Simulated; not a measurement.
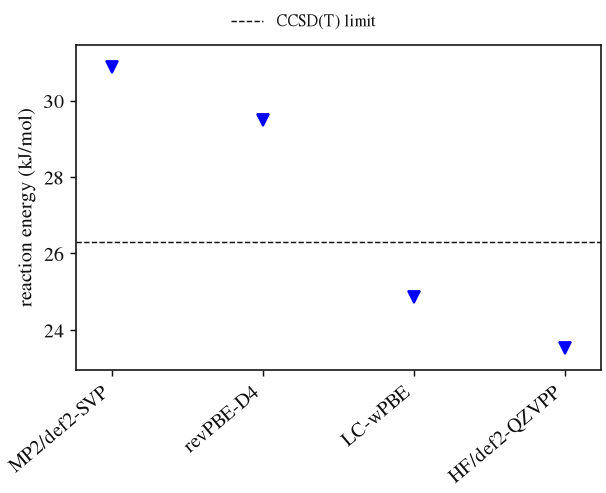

Electronic reaction energy of CH₅Al₂N ([AlH2][N]1[CH2][AlH]1) + BNH₄ (BN) → AlBNH₅ (B[NH][AlH2]) + CH₄AlN ([CH2]1[NH][AlH]1) (SMILES in brackets) at several levels (functionals in def2-TZVPP unless a basis is named), isolated molecules at PBE0-D4 triple-zeta geometries, minima by their frequencies, no zero-point or thermal terms. The line is frozen-core CCSD(T) at the basis limit (MP2 extrapolated from triple and quadruple zeta, plus CCSD(T) less MP2 in a smaller set). No dispersion term is added to LC-wPBE. The distance of MP2/def2-SVP to the limit includes basis error.

What do zero-point energy and temperature add?

Zero-point change −0.9 kJ/mol; at 298.15 K and 1 bar the CCSD(T) limit plus thermal terms gives an enthalpy of reaction of 24.4 and a free energy of 23.4 kJ/mol (harmonic PBE0-D4 modes, ideal gas).

Give the values.

```
        level  kJ/mol  less CCSD(T) limit
 MP2/def2-SVP    30.9                 4.6
    revPBE-D4    29.5                 3.2
      LC-wPBE    24.9                −1.5
HF/def2-QZVPP    23.5                −2.8
CCSD(T) limit    26.3                 0.0
```
